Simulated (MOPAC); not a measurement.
# GaSi2NH6 (SMILES [NH]1[SiH2][SiH2][GaH]1) at MNDO

Aim: the electrostatic solvation energy at fixed shape (COSMO, acetone) of GaSi2NH6 at MNDO, from 2 runs. 

The results are computed with MOPAC 23.2.5.

4 further runs of the same task are left out: 4 set aside as unsound or not needed.

**1. The system as given**

The species is GaSi2NH6 (10 atoms), meant as a singlet with charge 0. As SMILES, `[NH]1[SiH2][SiH2][GaH]1`. The shape comes from GFN2-xTB, which is rough for such elements, and wasn't checked as a minimum.

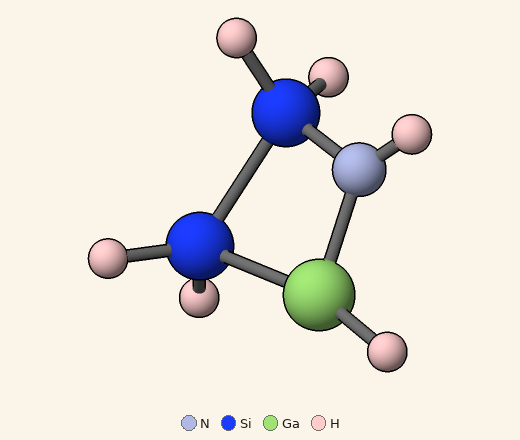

The structure, seen from a chosen angle (nitrogen light blue, silicon blue, gallium green, hydrogen pink).

**2. Energy and forces at MNDO**

The input, run.py:

```python
from ase.calculators.mopac import MOPAC
from ase import Atoms

atoms = Atoms(
    ['N', 'Si', 'Si', 'Ga', 'H', 'H', 'H', 'H', 'H', 'H'],
    positions=[
        [-0.203560, 0.764500, -1.113870],
        [-0.687490, 0.986000, 0.518050],
        [0.348770, -1.038860, 1.130250],
        [0.802750, -0.893380, -1.249400],
        [-0.474360, 1.471390, -1.785700],
        [-2.145590, 1.013640, 0.714670],
        [-0.115300, 2.185650, 1.153030],
        [-0.411080, -2.253620, 1.496200],
        [1.585860, -1.095240, 1.939200],
        [1.299990, -1.140080, -2.802420],
    ],
)
calc = MOPAC(label="job", method="MNDO", task="1SCF GRADIENTS AUX(PRECISION=6) THREADS=1")
atoms.calc = calc
epot = atoms.get_potential_energy()
print("E =", round(epot, 6), "eV")
print("forces (eV/A):")
for sym, f in zip(atoms.get_chemical_symbols(), atoms.get_forces()):
    print(f"{sym:2s} {f[0]:10.5f} {f[1]:10.5f} {f[2]:10.5f}")
print("heat of formation (kcal/mol): %.4f" % (calc.get_final_heat_of_formation() / 0.0433641153))
```

Started as:

```console
export ASE_MOPAC_COMMAND="mopac PREFIX.mop > /dev/null 2>&1"
python run.py
```

Standard output:

```text
E = 3.347792 eV
forces (eV/A):
N    -0.38916    0.37116    0.76927
Si    0.22498   -0.24307   -0.28598
Si    0.34048   -0.62888    0.19418
Ga   -0.70928    1.10777    0.22321
H     0.62399   -1.26887    0.58458
H     1.51485   -0.06198   -0.17748
H    -0.58267   -1.28261   -0.62798
H     0.82339    1.60853   -0.43169
H    -1.57802    0.21646   -0.96166
H    -0.26855    0.18148    0.71354
heat of formation (kcal/mol): 77.2019
```

The calculator wrote job.mop:

```
MNDO 1SCF GRADIENTS AUX(PRECISION=6) THREADS=1 DISP RELSCF=0.0001 
Title: ASE calculation

 N  -0.20356 1 0.7645 1 -1.11387 1
 Si -0.68749 1 0.986 1 0.51805 1
 Si 0.34877 1 -1.03886 1 1.13025 1
 Ga 0.80275 1 -0.89338 1 -1.2494 1
 H  -0.47436 1 1.47139 1 -1.7857 1
 H  -2.14559 1 1.01364 1 0.71467 1
 H  -0.1153 1 2.18565 1 1.15303 1
 H  -0.41108 1 -2.25362 1 1.4962 1
 H  1.58586 1 -1.09524 1 1.9392 1
 H  1.29999 1 -1.14008 1 -2.80242 1
```

Wall time 0.22 s (1 thread of Arm Neoverse N1, shared host).

**3. A single-point energy at MNDO (COSMO acetone)**

The input, mopac_ase.py:

```python
from ase.calculators.mopac import MOPAC
from ase import Atoms

molecule = Atoms(
    ['N', 'Si', 'Si', 'Ga', 'H', 'H', 'H', 'H', 'H', 'H'],
    positions=[
        [-0.203560, 0.764500, -1.113870],
        [-0.687490, 0.986000, 0.518050],
        [0.348770, -1.038860, 1.130250],
        [0.802750, -0.893380, -1.249400],
        [-0.474360, 1.471390, -1.785700],
        [-2.145590, 1.013640, 0.714670],
        [-0.115300, 2.185650, 1.153030],
        [-0.411080, -2.253620, 1.496200],
        [1.585860, -1.095240, 1.939200],
        [1.299990, -1.140080, -2.802420],
    ],
)
pm = MOPAC(label="job", method="MNDO", task="1SCF GRADIENTS EPS=20.5 MULLIK AUX(PRECISION=6) THREADS=1")
molecule.calc = pm
energy = molecule.get_potential_energy()
print(f"heat of formation: {energy:.6f} eV")
print("forces (eV/A):")
for sym, f in zip(molecule.get_chemical_symbols(), molecule.get_forces()):
    print(f"{sym:2s} {f[0]:10.5f} {f[1]:10.5f} {f[2]:10.5f}")
```

Started as:

```console
export ASE_MOPAC_COMMAND="mopac PREFIX.mop > /dev/null 2>&1"
python mopac_ase.py
```

Standard output:

```text
heat of formation: 2.898961 eV
forces (eV/A):
N    -0.53187    0.68970    0.61561
Si    0.36078   -0.42261   -0.45224
Si    0.18845   -0.63069    0.93356
Ga   -0.41129    0.67764   -0.09377
H     0.56405   -1.19594    0.65332
H     1.44311   -0.01252   -0.20405
H    -0.58809   -1.18919   -0.62559
H     0.94829    1.63380   -0.49838
H    -1.62694    0.12541   -1.07601
H    -0.34649    0.32439    0.74755
```

The calculator wrote job.mop:

```
MNDO 1SCF GRADIENTS EPS=20.5 MULLIK AUX(PRECISION=6) THREADS=1 DISP RELSCF=0.0001 
Title: ASE calculation

 N  -0.20356 1 0.7645 1 -1.11387 1
 Si -0.68749 1 0.986 1 0.51805 1
 Si 0.34877 1 -1.03886 1 1.13025 1
 Ga 0.80275 1 -0.89338 1 -1.2494 1
 H  -0.47436 1 1.47139 1 -1.7857 1
 H  -2.14559 1 1.01364 1 0.71467 1
 H  -0.1153 1 2.18565 1 1.15303 1
 H  -0.41108 1 -2.25362 1 1.4962 1
 H  1.58586 1 -1.09524 1 1.9392 1
 H  1.29999 1 -1.14008 1 -2.80242 1
```

Wall time 0.24 s (1 thread of Arm Neoverse N1, shared host).

**4. Results**

Level: MNDO.

| quantity | value |
| --- | --- |
| gas phase: total energy | -19.23531 Eh |
| gas phase: dipole moment | 1.92 D |
| gas phase: HOMO energy | -8.33 eV |
| gas phase: LUMO energy | -1.11 eV |
| gas phase: HOMO–LUMO gap | 7.22 eV |
| gas phase: heat of formation at this unrelaxed shape | 77.2 kcal/mol |
| gas phase: largest force on an atom | 1.861 eV/Å |
| COSMO, acetone: total energy | -19.25181 Eh |
| COSMO, acetone: dipole moment | 5.48 D |
| COSMO, acetone: HOMO energy | -8.37 eV |
| COSMO, acetone: LUMO energy | -1.00 eV |
| COSMO, acetone: HOMO–LUMO gap | 7.37 eV |
| COSMO, acetone: heat of formation at this unrelaxed shape | 66.9 kcal/mol |
| COSMO, acetone: largest force on an atom | 1.955 eV/Å |
| energy change from gas to solvent at fixed shape | -0.449 eV |

In words: The solvent model (COSMO, acetone) lowers the energy by 0.45 eV (−43.3 kJ/mol) at the same shape. It holds the electrostatic part alone, without cavity or dispersion terms. The largest force (COSMO, acetone) is 1.95 eV/Å: the shape isn't a stationary point for this species at this level. The largest force (gas phase) is 1.86 eV/Å: the shape isn't a stationary point for this species at this level. Mulliken charges (COSMO, acetone) run from -1.09 on N1 to +1.46 on Si2.
